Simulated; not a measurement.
The input:

```
crystal:
  lattice:
    - [4.1489236425, 0.0, 0.0]
    - [0.0, 4.1489236425, 0.0]
    - [0.0, 0.0, 4.1489236425]
  atoms:
    - { symbol: Sr, position: [0.0, 0.0, 0.0] }
    - { symbol: B, position: [0.0, 0.5, 0.5] }
    - { symbol: B, position: [0.5, 0.0, 0.5] }
    - { symbol: B, position: [0.5, 0.5, 0.0] }
    - { symbol: Rh, position: [0.5, 0.5, 0.5] }
basis:
  ecutwfc: 420
kpoints:
  mp_grid: { grid: [10, 10, 10] }
  band_path:
    path:
      - [[0.0, 0.0, 0.0], [0.0, 0.5, 0.0], [0.5, 0.5, 0.0], [0.0, 0.0, 0.0], [0.5, 0.5, 0.5], [0.0, 0.5, 0.0]]
      - [[0.5, 0.5, 0.5], [0.5, 0.5, 0.0]]
    npoints: 14
hamiltonian:
  xc: pbe
scf:
  occupations: { method: gaussian, width: 0.1 }
  n_extra_bands: 12
output:
  forces: true
  stress: true
  eigenvalues: true
  populations: true
  dos: { projected: true, de: 0.02, nscf_kmesh: { grid: [12, 12, 12] } }
  bader: true
  write_density: true
  write_potential: true
  elf: true
  volumetric_format: npy
```

Command:
```bash
dft run input.yaml --threads 1 --pin off --max-ram 2560MiB --backend cpu --events-out ev --progress --plain --runs-dir out
```

What does the calculation give for the electronic structure? The path is Γ–X–M–Γ–R–X|R–M.

A metal: 2 bands cross the Fermi level along this path. The last band that the electron count would fill rises to 0.47 eV above the Fermi level at R, leaving holes there, and the next band dips to 0.28 eV below it between Γ and R, holding electrons: an overlap of 0.74 eV. At M the nearest levels lie 0.61 eV below and 0.30 eV above the Fermi level.

The structure is an invented one, so it need not be a known or stable phase.

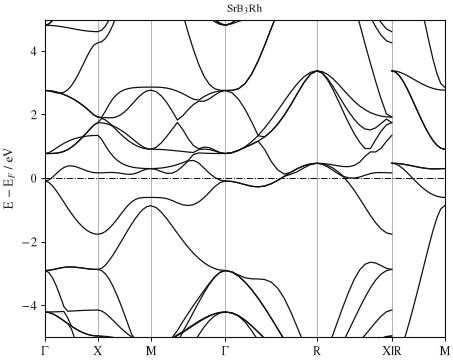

Band structure. Energies are counted from the Fermi level.

The PBE single point behind this (5 atoms in its input) took 2.8 min of wall time on one thread of Intel Xeon at 2.5 GHz (Skylake/Cascade Lake), with a peak memory of 0.43 GiB. The host was shared, and the program was a development build.
